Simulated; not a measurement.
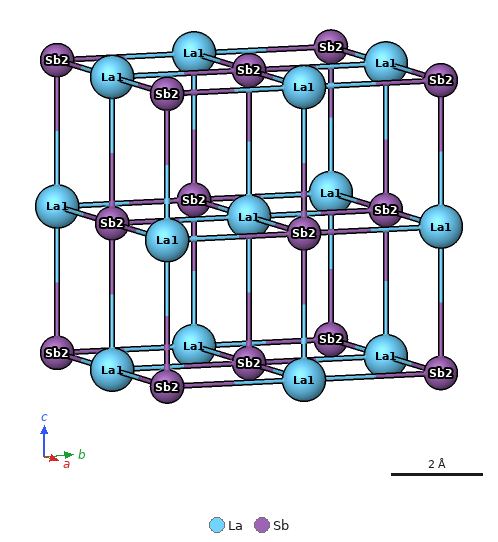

*The structure (ball-and-stick view of the cell 4 times as large as that of the calculation, set on its symmetry axes, seen slightly off an axis; atoms are numbered from 1 in the order of the input).*

Near neighbours in the crystal (not all of them lie inside the picture): La has 6 Sb at 3.24 Å; Sb has 6 La at 3.24 Å.

Single-point calculation of LaSb

- system: LaSb (2 atoms in the cell)
- method: DFT, PBE, plane waves, PAW, spin-orbit coupling

The structure was built on a prototype by a generator; it need not be a known phase. Figures and captions count atoms from 1; the log counts them from 0 in places.

The input:
```yaml
crystal:
  lattice:
    - [0.0, 3.2449990147, 3.2449990147]
    - [3.2449990147, 0.0, 3.2449990147]
    - [3.2449990147, 3.2449990147, 0.0]
  atoms:
    - { symbol: La, position: [0.5, 0.5, 0.5] }
    - { symbol: Sb, position: [0.0, 0.0, 0.0] }
basis:
  ecutwfc: 420
  ecutrho_ratio: 4
kpoints:
  mp_grid: { grid: [8, 8, 8] }
hamiltonian:
  xc: pbe
scf:
  occupations: { method: gaussian, width: 0.05 }
  convergence: { dr2_threshold: 1.0e-05 }
output:
  forces: true
  stress: true
  write_density: true
  write_potential: true
  elf: true
  volumetric_format: npy
magnetization:
  noncollinear: true
  spin_orbit: true
accuracy: high
```

Machine: 4 threads of Intel Xeon @ 2.50GHz (Skylake/Cascade Lake), 12 GiB of memory available, shared host.

Command:
```bash
dft run input.yaml --threads 4 --pin off --max-ram 9216MiB --backend cpu --events-out ev --progress --plain --runs-dir out
```

Output:
```
Warning: scf.convergence.dr2_threshold = 1e-5 eV is looser than this run's default, which is 1e-7 eV or tighter. The error in the forces grows as the threshold's square root, so leave the key out unless less accurate forces are enough
Warning: output.stress: scf.convergence.dr2_threshold = 1e-5 eV is looser than the 2e-10 eV advised for a printed stress (1e-10 eV for each atom of the cell: 2). What an SCF threshold leaves in a stress goes as its square root, and in the free energy as the threshold itself, and one threshold admits the most on a small cell: of the crystals measured, under no hybrid functional and no lock of the moments, on runs that ended without the residual-converged pass, on stresses that held no estimate of that error, the worst erred by over 100 MPa in a component at 1e-7 eV an atom and by under 5 at 1e-10. Set scf.convergence.dr2_threshold to 2e-10 eV or tighter. The threshold is an SCF's pass mark: one that does not reach it within its budget of iterations ends unconverged, or closes short of it on a stop that the run arms, and scf.convergence.dr2_threshold's page says what that costs each kind of run
Engine: dft, x86_64-unknown-linux-gnu
Pseudopotentials: kind: paw_fr
Pseudopotential: La, paw_fr, valence charge 11, recommended cutoff 420 eV (normal), La.paw#standard-fr
Pseudopotential: Sb, paw_fr, valence charge 15, recommended cutoff 420 eV (normal), Sb.paw#standard-fr
Functional definition: PBE
  parameter kappa = 0.804
  parameter beta = 0.06672455060314922
  exchange = pbe_x(kappa = kappa, mu = beta*pi^2/3)
  correlation = pbe_c(beta = beta)
non-collinear run that drives no moment, with spin-orbit: no starting moment large enough to seed its density (crystal.atoms[].spin), no starting occupations that ask for one, no magnetisation constraint and no magnetic field, so the semilocal B_xc is pinned to zero
Crystal: 2 atoms, lattice volume = 68.340 Å³
Basis set: ecut = 420 eV, 1363 PW (Γ), exchange–correlation on 72×72×72 points (8 copies of the dense FFT grid, shifted against one another)
Bands: 34, of which v1, the nominal top of the filled ones, is band 26 counted from 1 (25 counted from 0)
Symmetry: 48 space group operations + 48 with time reversal
Magnetic group: BNS 225.117 (UNI 1619), of the structure as read, at distance tolerance 4.1e-5 Å
k-points: 29 of 512
Projection manifold: j_resolved (fully-relativistic pseudo-atomic orbitals)
Non-local potential: La, projectors of the file, l = 0: 3, l = 1: 4, l = 2: 4, l = 3: 6
Non-local potential: Sb, projectors of the file, l = 0: 2, l = 1: 4, l = 2: 4, l = 3: 4
PAW form: soft (Blöchl's): semilocal exchange-correlation on the pseudo side does not see the compensation charge
PAW one-centre angular grid: La, 590 points (default); XC on 64 Gauss nodes
PAW one-centre angular grid: Sb, 590 points (default); XC on 96 Gauss nodes
Initial density: superposition of atomic densities (chi_scale 0.1, normalization cell, long waves kept (reshape's long-wave potential 0.00 eV rms))
Initial wavefunctions: pseudopotential atomic-orbital guess
Functional: x = pbe(κ = 0.804, μ = 0.2195149727645171), c = pbe(β = 0.06672455060314922)
SCF iter   1: F=—  HF=-12745.182395 eV  |F-HF|=—  |Δ(HF+E_count)|=         —  Δρ=2.99e-2  dr2=1.06e0  dr2_m=0.00e0 (ungated)  ethr=3.10e-3  |M|=0.00e0 ∫|m|=0.00e0 μB  |m|>n=0.0e0 m-floor=0.0e0 τ_xc=0.0e0  β_m=0.30  ⟨swp⟩=5.2  Hψ=2483  notcnv=0
preconditioner: auto → Kerker (q_TF=auto, 2.322 Å⁻¹)  [metal: Δε(μ)=0.054 eV  Ē_g=4.260 eV  σ=0.050 eV  W_gap=0.46  n_scr=14 (ndim 8)  ℏωp=12.7 eV  f_vac=0.000  D(μ)=0.30/eV (n_scr^D=0)]
spin=Noncollinear: Kerker preconditioning applied to the charge; magnetization (m_x, m_y, m_z) channels mix plain (no charge-response kernel on spin).
SCF iter   2: F=—  HF=-12744.979403 eV  |F-HF|=—  |Δ(HF+E_count)|=   2.03e-1  Δρ=2.12e-2  dr2=4.95e-1  dr2_m=0.00e0 (ungated)  ethr=3.10e-3  |M|=0.00e0 ∫|m|=0.00e0 μB  |m|>n=0.0e0 m-floor=0.0e0 τ_xc=0.0e0  β_m=0.59  ⟨swp⟩=3.1  Hψ=805  notcnv=0  defer=58
preconditioner: auto → none  [insulator: Δε(μ)=0.082 eV  Ē_g=4.560 eV  σ=0.050 eV  W_gap=0.62  n_scr=14 (ndim 8)  ℏωp=12.7 eV  f_vac=0.000  D(μ)=0.18/eV (n_scr^D=0)  ε∞_Penn≈8.8]
SCF iter   3: F=—  HF=-12744.867923 eV  |F-HF|=—  |Δ(HF+E_count)|=   1.11e-1  Δρ=3.92e-3  dr2=1.12e-2  dr2_m=0.00e0 (ungated)  ethr=1.90e-3  |M|=0.00e0 ∫|m|=0.00e0 μB  |m|>n=0.0e0 m-floor=0.0e0 τ_xc=0.0e0  β_m=0.70  ⟨swp⟩=3.7  Hψ=1009  notcnv=0  defer=58
SCF iter   4: F=—  HF=-12744.868831 eV  |F-HF|=—  |Δ(HF+E_count)|=   9.08e-4  Δρ=1.38e-3  dr2=1.44e-3  dr2_m=0.00e0 (ungated)  ethr=4.31e-5  |M|=0.00e0 ∫|m|=0.00e0 μB  |m|>n=0.0e0 m-floor=0.0e0 τ_xc=0.0e0  β_m=0.66  ⟨swp⟩=3.1  Hψ=1072  notcnv=0  defer=66
SCF iter   5: F=—  HF=-12744.868551 eV  |F-HF|=—  |Δ(HF+E_count)|=   2.80e-4  Δρ=3.81e-4  dr2=1.86e-4  dr2_m=0.00e0 (ungated)  ethr=5.54e-6  |M|=0.00e0 ∫|m|=0.00e0 μB  |m|>n=0.0e0 m-floor=0.0e0 τ_xc=0.0e0  β_m=0.58  ⟨swp⟩=2.9  Hψ=965  notcnv=0  defer=66
SCF iter   6: F=-12744.868500 eV  HF=-12744.868501 eV  |F-HF|=3.75e-7  |Δ(HF+E_count)|=   5.05e-5  Δρ=8.84e-5  dr2=3.65e-6  dr2_m=0.00e0 (ungated)  ethr=3.85e-8  |M|=0.00e0 ∫|m|=0.00e0 μB  |m|>n=0.0e0 m-floor=0.0e0 τ_xc=0.0e0  ⟨swp⟩=20.7  Hψ=5483  notcnv=0
SCF 1 converged in 6 iterations: F = -12744.868500 eV  dr2 = 3.65e-6
  greatest PAW one-centre occupation: 0.995 electrons in one spin orbital (limit 2), on the Sb atom at site 1 (counted from 0), in its partial waves of l = 2
SCF converged after 6 iterations
Magnetization: |M| = 0.0000 μB,  M = (+0.0000, +0.0000, +0.0000) μB
Absolute magnetization: 0.0000 μB (∫|m|)
  site 0: m = (+0.0000, +0.0000, +0.0000) μB, |m| = 0.0000 μB  (R = 1.34 Å)
  site 1: m = (+0.0000, +0.0000, +0.0000) μB, |m| = 0.0000 μB  (R = 1.34 Å)
Free energy (F): -12744.868500 eV
Harris-Foulkes:  -12744.868501 eV  (|F-HF|=3.75e-7)
Internal energy: -12744.868278 eV  (E = F + TS)
E sigma→0 (E₀):  -12744.868389 eV
Entropy (-TS):   -0.000223 eV (-0.111 meV/atom)
Fermi energy:    9.620212 eV
--- Per-component energies (eV) ---
  E_band       = -213.272640
  E_kinetic    = 399.652384
  E_local      = -2064.770359  (includes V_loc(G=0)·N_el)
  E_nonlocal   = 459.220310
  E_hartree    = 899.218744
  E_xc         = -278.103971
  E_vxc        = -244.183232  (∫ρ·V_xc dr)
  E_paw        = -10001.275978  (= ΣΔE_a)
  E_vpaw       = -561.680665  (= ΣTr[D̂ρ^β])
  E_aug_tail   = -0.000002  (compensation charges beyond the density's cutoff)
  E_ewald      = -2158.809406
  E_smearing   = -0.000223  (= −TS)
  E_closure    = 0.000000  (closes the sum)
  Σ components = -12744.868500   (vs F -12744.868500, Δ=0.00e0)
--- Forces (eV/Å), atoms counted from 1 ---
  atom   1  La     0.00000000    -0.00000000    -0.00000000
  atom   2  Sb     0.00000000    -0.00000000     0.00000000
  max |Σ_I F_I| component: 5.50e-29 eV/Å
--- Stress (GPa, compression-positive) ---
        1.398072      -0.000000      -0.000000
        0.000000       1.398072       0.000000
       -0.000000       0.000000       1.398072
  P = ⅓ Tr σ = 1.3981 GPa (13.981 kbar)
--- Band table (eV; the first three rows and the last of 29) ---
  k-point 0: bands = ["-22.8405", "-22.8405", "-18.6969", "-18.6969", "-18.6969", "-18.6969", "-17.4643", "-17.4643", "-17.4643", "-17.4643", "-17.4471", "-17.4471", "-8.2010", "-8.2010", "-5.7442", "-5.7442", "-5.7442", "-5.7442", "0.7160", "0.7160", "9.4474", "9.4474", "10.0215", "10.0215", "10.0215", "10.0215", "10.9013", "10.9013", "10.9013", "10.9013", "11.0003", "11.0003", "11.5605", "11.5605"]
  k-point 1: bands = ["-22.8378", "-22.8378", "-18.6970", "-18.6970", "-18.6968", "-18.6968", "-17.4647", "-17.4647", "-17.4643", "-17.4643", "-17.4469", "-17.4469", "-8.2130", "-8.2130", "-5.7875", "-5.7875", "-5.7453", "-5.7453", "0.8834", "0.8834", "8.8886", "8.8886", "9.3596", "9.3596", "9.5136", "9.5136", "10.9750", "10.9750", "11.0870", "11.0870", "11.1370", "11.1370", "11.6761", "11.6761"]
  k-point 2: bands = ["-22.8313", "-22.8313", "-18.6972", "-18.6972", "-18.6966", "-18.6966", "-17.4654", "-17.4654", "-17.4641", "-17.4641", "-17.4464", "-17.4464", "-8.2428", "-8.2428", "-5.8853", "-5.8853", "-5.7478", "-5.7478", "1.3138", "1.3138", "7.7666", "7.7666", "8.5579", "8.5579", "8.7894", "8.7894", "11.0750", "11.0750", "11.4105", "11.4105", "11.4450", "11.4450", "11.7960", "11.7960"]
  k-point 28: bands = ["-22.8194", "-22.8194", "-18.6965", "-18.6965", "-18.6929", "-18.6929", "-17.4644", "-17.4644", "-17.4595", "-17.4595", "-17.4452", "-17.4452", "-8.3065", "-8.3065", "-5.9449", "-5.9449", "-5.8985", "-5.8985", "1.5802", "1.5802", "7.8101", "7.8101", "8.2754", "8.2754", "8.2985", "8.2985", "11.3467", "11.3467", "11.3501", "11.3501", "11.6802", "11.6802", "11.8891", "11.8891"]
```

File rho_z.tsv:
```
# z_ang	rho[e/angstrom^3]	m_x[e/angstrom^3]	m_y[e/angstrom^3]	m_z[e/angstrom^3]	m_norm[e/angstrom^3]
# format = dft-planar-average/11
# lattice	0.000000000	3.244999015	3.244999015
# lattice	3.244999015	0.000000000	3.244999015
# lattice	3.244999015	3.244999015	0.000000000
# sites	2
# site	57	3.244999015	3.244999015	3.244999015
# site	51	0.000000000	0.000000000	0.000000000
0.000000	8.576200e-1	0.000000e0	0.000000e0	0.000000e0	0.000000e0
0.127476	8.163222e-1	0.000000e0	0.000000e0	0.000000e0	0.000000e0
0.254951	7.075959e-1	0.000000e0	0.000000e0	0.000000e0	0.000000e0
0.382427	5.679357e-1	0.000000e0	0.000000e0	0.000000e0	0.000000e0
0.509902	4.353513e-1	0.000000e0	0.000000e0	0.000000e0	0.000000e0
0.637378	3.333303e-1	0.000000e0	0.000000e0	0.000000e0	0.000000e0
0.764854	2.674267e-1	0.000000e0	0.000000e0	0.000000e0	0.000000e0
0.892329	2.320377e-1	0.000000e0	0.000000e0	0.000000e0	0.000000e0
1.019805	2.190226e-1	0.000000e0	0.000000e0	0.000000e0	0.000000e0
1.147280	2.221761e-1	0.000000e0	0.000000e0	0.000000e0	0.000000e0
1.274756	2.371180e-1	0.000000e0	0.000000e0	0.000000e0	0.000000e0
1.402232	2.594967e-1	0.000000e0	0.000000e0	0.000000e0	0.000000e0
1.529707	2.842741e-1	0.000000e0	0.000000e0	0.000000e0	0.000000e0
1.657183	3.068011e-1	0.000000e0	0.000000e0	0.000000e0	0.000000e0
1.784658	3.243865e-1	0.000000e0	0.000000e0	0.000000e0	0.000000e0
1.912134	3.366942e-1	0.000000e0	0.000000e0	0.000000e0	0.000000e0
2.039610	3.446857e-1	0.000000e0	0.000000e0	0.000000e0	0.000000e0
2.167085	3.492723e-1	0.000000e0	0.000000e0	0.000000e0	0.000000e0
2.294561	3.507908e-1	0.000000e0	0.000000e0	0.000000e0	0.000000e0
2.422036	3.492723e-1	0.000000e0	0.000000e0	0.000000e0	0.000000e0
2.549512	3.446857e-1	0.000000e0	0.000000e0	0.000000e0	0.000000e0
2.676988	3.366942e-1	0.000000e0	0.000000e0	0.000000e0	0.000000e0
2.804463	3.243865e-1	0.000000e0	0.000000e0	0.000000e0	0.000000e0
2.931939	3.068011e-1	0.000000e0	0.000000e0	0.000000e0	0.000000e0
3.059414	2.842741e-1	0.000000e0	0.000000e0	0.000000e0	0.000000e0
3.186890	2.594967e-1	0.000000e0	0.000000e0	0.000000e0	0.000000e0
3.314366	2.371180e-1	0.000000e0	0.000000e0	0.000000e0	0.000000e0
3.441841	2.221761e-1	0.000000e0	0.000000e0	0.000000e0	0.000000e0
3.569317	2.190226e-1	0.000000e0	0.000000e0	0.000000e0	0.000000e0
3.696792	2.320377e-1	0.000000e0	0.000000e0	0.000000e0	0.000000e0
3.824268	2.674267e-1	0.000000e0	0.000000e0	0.000000e0	0.000000e0
3.951744	3.333303e-1	0.000000e0	0.000000e0	0.000000e0	0.000000e0
4.079219	4.353513e-1	0.000000e0	0.000000e0	0.000000e0	0.000000e0
4.206695	5.679357e-1	0.000000e0	0.000000e0	0.000000e0	0.000000e0
4.334170	7.075959e-1	0.000000e0	0.000000e0	0.000000e0	0.000000e0
4.461646	8.163222e-1	0.000000e0	0.000000e0	0.000000e0	0.000000e0
```

Summary:

```json
{"quantity": "outcome", "value": "converged"}
{"quantity": "space group (tolerance 0.01 Å)", "value": "Fm-3m (225)"}
{"quantity": "electrons treated", "value": "26"}
{"quantity": "free energy", "value": "−12744.8685 eV"}
{"quantity": "Fermi energy", "value": "9.620 eV"}
{"quantity": "net moment of the cell", "value": "0.00 μB"}
{"quantity": "integrated absolute moment", "value": "0.00 μB"}
{"quantity": "pressure", "value": "1.40 GPa"}
{"quantity": "largest force (length of the vector)", "value": "under 0.001 eV/Å"}
{"quantity": "wall time", "value": "7.7 s (CPU time 27 s)"}
{"quantity": "peak memory", "value": "0.74 GiB"}
```

Notes:

Settings chosen away from the usual ones: accuracy = "high", scf.convergence.dr2_threshold = 1e-05. These settings are looser than, or depart from, a standard set-up, so the numbers are not reference values for this system. The program warns: the SCF threshold is loose for the printed forces; the SCF threshold is looser than advised for the printed stress.
